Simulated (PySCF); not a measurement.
**Spin–spin coupling calculation, with input and output: C5H9FOSi**

C5H9FOSi, SMILES CO[Si@@H]1CC=C(F)C1, computed with PBE0/ANO-RCC-VDZP indirect spin-spin coupling, non-relativistic, gas phase (PySCF 2.14.0).

The run did not end well. The geometry comes from this level: GFN2-xTB.

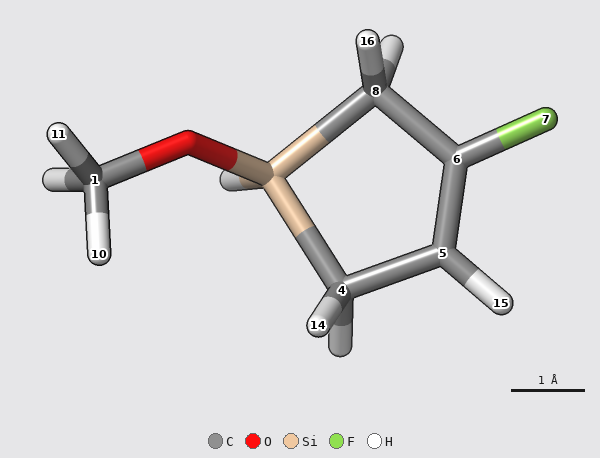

Figure 1. The structure as given in the input (stick view, seen on its broad side; atoms are numbered from 1 in the order of the input).

**Input**
```
{"job": {"kind": "j", "xc": "PBE0", "basis": "ANO-RCC-VDZP", "scf": {"damp": 2.0, "diis": false, "max_cycle": 50}}, "charge": 0, "multiplicity": 1}
C      2.899544     0.007950     0.185012
O      1.621515     0.565124     0.295563
Si     0.221521    -0.167975     0.656459
C     -0.627000    -1.175142    -0.730820
C     -1.909953    -0.435740    -0.966739
C     -2.101963     0.677806    -0.283232
F     -3.232228     1.416279    -0.426592
C     -1.095071     1.194920     0.683156
H      3.166079    -0.527985     1.097784
H      2.948501    -0.686323    -0.656179
H      3.607045     0.821317     0.024311
H      0.316320    -0.950496     1.894817
H     -0.845721    -2.210733    -0.467512
H     -0.052157    -1.212335    -1.659350
H     -2.630967    -0.811725    -1.675620
H     -0.733624     2.171741     0.360722
H     -1.558839     1.335346     1.658310
```

The first line tells a small driver script what to run in PySCF; the rest is the geometry in Å.

Run as:
```bash
OMP_NUM_THREADS=1 python <driver script> task.json out
```

**The program's output**
```
final grid: 139128 points
cycle   1  E = -659.8585766105  dE =  1.152e+00  |g| = 7.923e-01  |ddm| = 5.637e+00
cycle   2  E = -659.7014677987  dE =  1.571e-01  |g| = 1.203e+00  |ddm| = 1.693e+00
cycle   3  E = -659.4033652771  dE =  2.981e-01  |g| = 1.719e+00  |ddm| = 2.227e+00
cycle   4  E = -657.5347676967  dE =  1.869e+00  |g| = 3.250e+00  |ddm| = 5.492e+00
cycle   5  E = -652.7554078041  dE =  4.779e+00  |g| = 4.844e+00  |ddm| = 7.362e+00
cycle   6  E = -596.3616501778  dE =  5.639e+01  |g| = 9.081e+00  |ddm| = 2.131e+01
cycle   7  E = -369.7160224683  dE =  2.266e+02  |g| = 2.022e+01  |ddm| = 3.201e+01
cycle   8  E = -209.7666513520  dE =  1.599e+02  |g| = 2.315e+01  |ddm| = 3.899e+01
cycle   9  E = -252.1866770808  dE = -4.242e+01  |g| = 1.773e+01  |ddm| = 6.276e+01
cycle  10  E = -107.5900980905  dE =  1.446e+02  |g| = 2.195e+01  |ddm| = 1.376e+02
cycle  11  E = -266.5209310472  dE = -1.589e+02  |g| = 1.750e+01  |ddm| = 1.475e+02
cycle  12  E = -103.0215196057  dE =  1.635e+02  |g| = 2.142e+01  |ddm| = 1.506e+02
cycle  13  E = -268.2932705420  dE = -1.653e+02  |g| = 1.735e+01  |ddm| = 1.523e+02
cycle  14  E = -102.5949867918  dE =  1.657e+02  |g| = 2.138e+01  |ddm| = 1.526e+02
cycle  15  E = -268.4471979750  dE = -1.659e+02  |g| = 1.734e+01  |ddm| = 1.527e+02
cycle  16  E = -102.5608127913  dE =  1.659e+02  |g| = 2.138e+01  |ddm| = 1.528e+02
cycle  17  E = -268.4593571761  dE = -1.659e+02  |g| = 1.734e+01  |ddm| = 1.528e+02
cycle  18  E = -102.5581264242  dE =  1.659e+02  |g| = 2.138e+01  |ddm| = 1.528e+02
cycle  19  E = -268.4603103366  dE = -1.659e+02  |g| = 1.734e+01  |ddm| = 1.528e+02
cycle  20  E = -102.5579158877  dE =  1.659e+02  |g| = 2.138e+01  |ddm| = 1.528e+02
cycle  21  E = -268.4603849914  dE = -1.659e+02  |g| = 1.734e+01  |ddm| = 1.528e+02
cycle  22  E = -102.5578993970  dE =  1.659e+02  |g| = 2.138e+01  |ddm| = 1.528e+02
cycle  23  E = -268.4603908380  dE = -1.659e+02  |g| = 1.734e+01  |ddm| = 1.528e+02
cycle  24  E = -102.5578981055  dE =  1.659e+02  |g| = 2.138e+01  |ddm| = 1.528e+02
cycle  25  E = -268.4603912958  dE = -1.659e+02  |g| = 1.734e+01  |ddm| = 1.528e+02
cycle  26  E = -102.5578980043  dE =  1.659e+02  |g| = 2.138e+01  |ddm| = 1.528e+02
cycle  27  E = -268.4603913317  dE = -1.659e+02  |g| = 1.734e+01  |ddm| = 1.528e+02
cycle  28  E = -102.5578979964  dE =  1.659e+02  |g| = 2.138e+01  |ddm| = 1.528e+02
cycle  29  E = -268.4603913345  dE = -1.659e+02  |g| = 1.734e+01  |ddm| = 1.528e+02
cycle  30  E = -102.5578979958  dE =  1.659e+02  |g| = 2.138e+01  |ddm| = 1.528e+02
cycle  31  E = -268.4603913347  dE = -1.659e+02  |g| = 1.734e+01  |ddm| = 1.528e+02
cycle  32  E = -102.5578979958  dE =  1.659e+02  |g| = 2.138e+01  |ddm| = 1.528e+02
cycle  33  E = -268.4603913348  dE = -1.659e+02  |g| = 1.734e+01  |ddm| = 1.528e+02
cycle  34  E = -102.5578979958  dE =  1.659e+02  |g| = 2.138e+01  |ddm| = 1.528e+02
cycle  35  E = -268.4603913348  dE = -1.659e+02  |g| = 1.734e+01  |ddm| = 1.528e+02
cycle  36  E = -102.5578979958  dE =  1.659e+02  |g| = 2.138e+01  |ddm| = 1.528e+02
cycle  37  E = -268.4603913348  dE = -1.659e+02  |g| = 1.734e+01  |ddm| = 1.528e+02
cycle  38  E = -102.5578979957  dE =  1.659e+02  |g| = 2.138e+01  |ddm| = 1.528e+02
cycle  39  E = -268.4603913348  dE = -1.659e+02  |g| = 1.734e+01  |ddm| = 1.528e+02
cycle  40  E = -102.5578979957  dE =  1.659e+02  |g| = 2.138e+01  |ddm| = 1.528e+02
cycle  41  E = -268.4603913348  dE = -1.659e+02  |g| = 1.734e+01  |ddm| = 1.528e+02
cycle  42  E = -102.5578979957  dE =  1.659e+02  |g| = 2.138e+01  |ddm| = 1.528e+02
cycle  43  E = -268.4603913348  dE = -1.659e+02  |g| = 1.734e+01  |ddm| = 1.528e+02
cycle  44  E = -102.5578979957  dE =  1.659e+02  |g| = 2.138e+01  |ddm| = 1.528e+02
cycle  45  E = -268.4603913348  dE = -1.659e+02  |g| = 1.734e+01  |ddm| = 1.528e+02
cycle  46  E = -102.5578979958  dE =  1.659e+02  |g| = 2.138e+01  |ddm| = 1.528e+02
cycle  47  E = -268.4603913348  dE = -1.659e+02  |g| = 1.734e+01  |ddm| = 1.528e+02
cycle  48  E = -102.5578979958  dE =  1.659e+02  |g| = 2.138e+01  |ddm| = 1.528e+02
cycle  49  E = -268.4603913348  dE = -1.659e+02  |g| = 1.734e+01  |ddm| = 1.528e+02
cycle  50  E = -102.5578979958  dE =  1.659e+02  |g| = 2.138e+01  |ddm| = 1.528e+02
SCF not converged, last energy = -102.5578979958
```

**Outcome**

| quantity | value |
| --- | --- |
| outcome | not converged |
| total energy | −102.557898 hartree |
| HOMO | −126.30 eV |
| LUMO | −123.94 eV |
| dipole moment | 667.82 D |
| hardware | 1 CPU thread, shared host |
| wall time | 3.7 min |
| peak memory | 1.2 GiB |

**What went wrong**

Some settings of this run were drawn to be unusual or wrong. The run did not converge. At least one of its steps failed, so the values that rest on that step are not results.
